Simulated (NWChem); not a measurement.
## Energy and gradient calculation of CH5AlClN (part 1 of 2)

CH5AlClN, computed with HF/STO-3G, RHF (NWChem 7.3.0).

The geometry comes from this level: PBE0-D4/def2-TZVP.

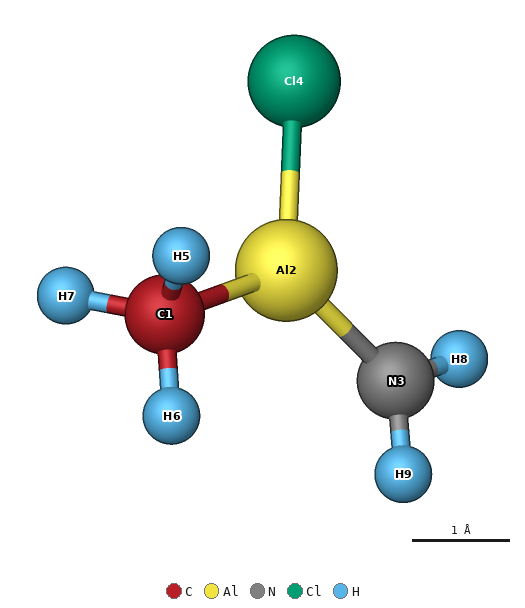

Figure 1. The structure (ball-and-stick view, seen at a tilt; atoms are numbered from 1 in the order of the input). Sticks mark near contacts.

## The input
```
start ch5alcln
memory 2200 mb

geometry units angstroms noautosym nocenter noautoz
   C    -0.205900    1.361200   -0.609600
   Al   -0.189100   -0.538400   -0.232700
   N     0.585600   -1.249700    1.178300
   Cl   -1.131000   -1.896700   -1.539000
   H     0.272200    1.571200   -1.570600
   H     0.313700    1.937600    0.159600
   H    -1.231400    1.735100   -0.678200
   H     0.601000   -2.235100    1.384800
   H     1.073600   -0.731500    1.890300
end

basis spherical bse
   C library STO-3G
   Al library STO-3G
   N library STO-3G
   Cl library STO-3G
   H library STO-3G
end

scf
   thresh 1e-08
   maxiter 80
end

task scf gradient
```

Hardware: 1 thread of Intel Xeon (Granite Rapids), 16 GiB of memory available, shared host.

Command:
```bash
nwchem ch5alcln.nw > ch5alcln.out
```

## Log
```
Northwest Computational Chemistry Package (NWChem) 7.3.0
             --------------------------------------------------------

           Job information
           ---------------

    nwchem branch   = 7.3.0
    use scalapack   = T
    input           = ch5alcln.nw
    prefix          = ch5alcln.
    data base       = ./ch5alcln.db
    status          = startup
    nproc           =        1

           Memory information
           ------------------

    heap     =     72089596 doubles =      550.0 Mbytes
    stack    =     72089601 doubles =      550.0 Mbytes
    global   =    144179200 doubles =     1100.0 Mbytes (distinct from heap & stack)
    total    =    288358397 doubles =     2200.0 Mbytes
    verify   = yes
    hardfail = no

           Directory information
           ---------------------

  0 permanent = .
  0 scratch   = .

                                NWChem Input Module
                                -------------------

 Scaling coordinates for geometry "geometry" by  1.889725989
 (inverse scale =  0.529177249)

                             Geometry "geometry" -> ""
                             -------------------------

 Output coordinates in angstroms (scale by  1.889725989 to convert to a.u.)

  No.       Tag          Charge          X              Y              Z
 ---- ---------------- ---------- -------------- -------------- --------------
    1 C                    6.0000    -0.20590000     1.36120000    -0.60960000
    2 Al                  13.0000    -0.18910000    -0.53840000    -0.23270000
    3 N                    7.0000     0.58560000    -1.24970000     1.17830000
    4 Cl                  17.0000    -1.13100000    -1.89670000    -1.53900000
    5 H                    1.0000     0.27220000     1.57120000    -1.57060000
    6 H                    1.0000     0.31370000     1.93760000     0.15960000
    7 H                    1.0000    -1.23140000     1.73510000    -0.67820000
    8 H                    1.0000     0.60100000    -2.23510000     1.38480000
    9 H                    1.0000     1.07360000    -0.73150000     1.89030000

      Atomic Mass
      -----------

      C                 12.000000
      Al                26.981540
      N                 14.003070
      Cl                34.968850
      H                  1.007825

 Effective nuclear repulsion energy (a.u.)     193.5206447046

            Nuclear Dipole moment (a.u.)
            ----------------------------
        X                 Y               Z
 ---------------- ---------------- ----------------
   -33.6227606792   -70.9525968302   -44.2416979268

            XYZ format geometry
            -------------------
     9
 geometry
 C                    -0.20590000     1.36120000    -0.60960000
 Al                   -0.18910000    -0.53840000    -0.23270000
 N                     0.58560000    -1.24970000     1.17830000
 Cl                   -1.13100000    -1.89670000    -1.53900000
 H                     0.27220000     1.57120000    -1.57060000
 H                     0.31370000     1.93760000     0.15960000
 H                    -1.23140000     1.73510000    -0.67820000
 H                     0.60100000    -2.23510000     1.38480000
 H                     1.07360000    -0.73150000     1.89030000

 ==============================================================================
                                internuclear distances
 ------------------------------------------------------------------------------
       center one      |      center two      | atomic units |  angstroms
 ------------------------------------------------------------------------------
    2 Al               |   1 C                |     3.65984  |     1.93670
    3 N                |   2 Al               |     3.32561  |     1.75984
    4 Cl               |   2 Al               |     3.98126  |     2.10679
    5 H                |   1 C                |     2.06681  |     1.09371
    6 H                |   1 C                |     2.06481  |     1.09265
    7 H                |   1 C                |     2.06677  |     1.09369
    8 H                |   3 N                |     1.90281  |     1.00692
    9 H                |   3 N                |     1.90255  |     1.00679
 ------------------------------------------------------------------------------
                         number of included internuclear distances:          8
 ==============================================================================

 ==============================================================================
                                 internuclear angles
 ------------------------------------------------------------------------------
        center 1       |       center 2       |       center 3       |  degrees
 ------------------------------------------------------------------------------
    2 Al               |   1 C                |   5 H                |   110.83
    2 Al               |   1 C                |   6 H                |   112.10
    2 Al               |   1 C                |   7 H                |   110.83
    5 H                |   1 C                |   6 H                |   108.02
    5 H                |   1 C                |   7 H                |   106.81
    6 H                |   1 C                |   7 H                |   108.04
    1 C                |   2 Al               |   3 N                |   123.80
    1 C                |   2 Al               |   4 Cl               |   120.52
    3 N                |   2 Al               |   4 Cl               |   115.68
    2 Al               |   3 N                |   8 H                |   124.52
    2 Al               |   3 N                |   9 H                |   124.91
    8 H                |   3 N                |   9 H                |   110.56
 ------------------------------------------------------------------------------
                            number of included internuclear angles:         12
 ==============================================================================

                      Basis "ao basis" -> "" (spherical)
                      -----
  [basis functions not shown]

 Summary of "ao basis" -> "" (spherical)
 ------------------------------------------------------------------------------
       Tag                 Description            Shells   Functions and Types
 ---------------- ------------------------------  ------  ---------------------
 C                           STO-3G                  3        5   2s1p
 Al                          STO-3G                  5        9   3s2p
 N                           STO-3G                  3        5   2s1p
 Cl                          STO-3G                  5        9   3s2p
 H                           STO-3G                  1        1   1s

                                 NWChem SCF Module
                                 -----------------

  ao basis        = "ao basis"
  functions       =    33
  atoms           =     9
  closed shells   =    24
  open shells     =     0
  charge          =   0.00
  wavefunction    = RHF
  input vectors   = atomic
  output vectors  = ./ch5alcln.movecs
  use symmetry    = F
  symmetry adapt  = F

 Summary of "ao basis" -> "ao basis" (spherical)
 ------------------------------------------------------------------------------
       Tag                 Description            Shells   Functions and Types
 ---------------- ------------------------------  ------  ---------------------
 C                           STO-3G                  3        5   2s1p
 Al                          STO-3G                  5        9   3s2p
 N                           STO-3G                  3        5   2s1p
 Cl                          STO-3G                  5        9   3s2p
 H                           STO-3G                  1        1   1s

 Forming initial guess at       0.0s

      Superposition of Atomic Density Guess
      -------------------------------------

 Sum of atomic energies:        -786.54447582

      Non-variational initial energy
      ------------------------------

 Total energy =    -786.809162
 1-e energy   =   -1479.242080
 2-e energy   =     498.912273
 HOMO         =      -0.142333
 LUMO         =       0.294021

 Starting SCF solution at       0.1s

 ----------------------------------------------
         Quadratically convergent ROHF

 Convergence threshold     :          1.000E-08
 Maximum no. of iterations :           80
 Final Fock-matrix accuracy:          1.000E-10
 ----------------------------------------------

              iter       energy          gnorm     gmax       time
             ----- ------------------- --------- --------- --------
                 1     -787.7425247566  7.84D-01  2.19D-01      0.1
                 2     -787.8025049319  2.09D-01  8.12D-02      0.2
                 3     -787.8069095851  5.51D-03  2.28D-03      0.4
                 4     -787.8069133870  1.11D-05  6.01D-06      0.7
                 5     -787.8069133871  5.68D-10  3.91D-10      1.2

       Final RHF  results
       ------------------

         Total SCF energy =   -787.806913387070
      One-electron energy =  -1479.266101090299
      Two-electron energy =    497.938542998648
 Nuclear repulsion energy =    193.520644704581

        Time for solution =      1.1s

             Final eigenvalues
             -----------------

              1
    1 -103.5704
    2  -57.8738
    3  -15.2216
    4  -10.9769
    5  -10.2690
    6   -7.7120
    7   -7.7081
    8   -7.7078
    9   -4.7912
   10   -3.0205
   11   -3.0203
   12   -3.0185
   13   -1.0326
   14   -0.9533
   15   -0.8829
   16   -0.5697
   17   -0.5280
   18   -0.5130
   19   -0.5109
   20   -0.4159
   21   -0.3766
   22   -0.3640
   23   -0.3446
   24   -0.3128
   25    0.3299
   26    0.3605
   27    0.5541
   28    0.6364
   29    0.7179
   30    0.7206
   31    0.7580
   32    0.8115
   33    0.8214

                       ROHF Final Molecular Orbital Analysis
                       -------------------------------------

 Vector   13  Occ=2.000000D+00  E=-1.032574D+00
              MO Center=  6.2D-01, -1.3D+00,  1.2D+00, r^2= 9.1D-01
   Bfn.  Coefficient  Atom+Function         Bfn.  Coefficient  Atom+Function
  ----- ------------  ---------------      ----- ------------  ---------------
    16      0.759489  3 N  s                 15     -0.223546  3 N  s
    33      0.188235  9 H  s                 32      0.185808  8 H  s

 Vector   14  Occ=2.000000D+00  E=-9.532564D-01
              MO Center= -1.0D+00, -1.7D+00, -1.4D+00, r^2= 1.2D+00
   Bfn.  Coefficient  Atom+Function         Bfn.  Coefficient  Atom+Function
  ----- ------------  ---------------      ----- ------------  ---------------
    25      0.970028  4 Cl s                 21     -0.280116  4 Cl s
```

Cost: the NWChem run behind this (9 atoms in its input) took 2.3 s (wall time) on one thread of Intel Xeon 6975P-C (Granite Rapids). The machine was shared with other jobs.
